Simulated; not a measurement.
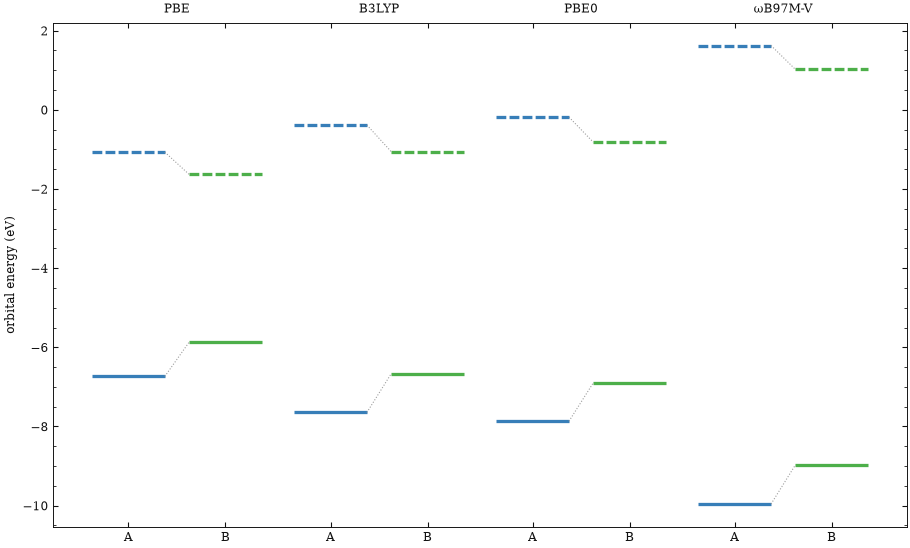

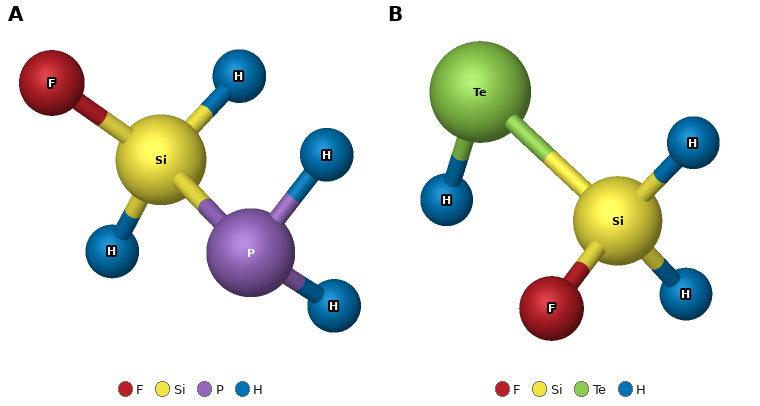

One change: A, SiPH₄F (SMILES F[SiH2]P), becomes B, SiH₃TeF (SMILES F[SiH2][TeH]). PH₂ on Si is replaced by TeH. HOMO (solid) and LUMO (dashed) computed in def2-TZVPP at PBE0-D4/def2-TZVP geometries, both minima by their frequencies, gas phase. Empty levels above zero depend strongly on the basis.

What does the change do to HOMO and LUMO?

Answer. PBE: the HOMO rises by 0.86 eV, the LUMO falls by 0.56 eV, and the separation goes from 5.67 to 4.24 eV. B3LYP: the HOMO rises by 0.98 eV, the LUMO falls by 0.67 eV, and the separation goes from 7.26 to 5.61 eV. PBE0: the HOMO rises by 0.97 eV, the LUMO falls by 0.63 eV, and the separation goes from 7.68 to 6.08 eV. ωB97M-V: the HOMO rises by 0.98 eV, the LUMO falls by 0.60 eV, and the separation goes from 11.58 to 10.00 eV.

Do the functionals agree on the effect?

Answer. They agree on the direction for both levels; the HOMO shift lies between 0.86 and 0.98 eV and the LUMO shift between −0.67 and −0.56 eV, while the separations themselves differ by up to 5.9 eV between functionals.

Caveats: core potentials past krypton; spin-orbit coupling is left out, and with Te it can shift these values.
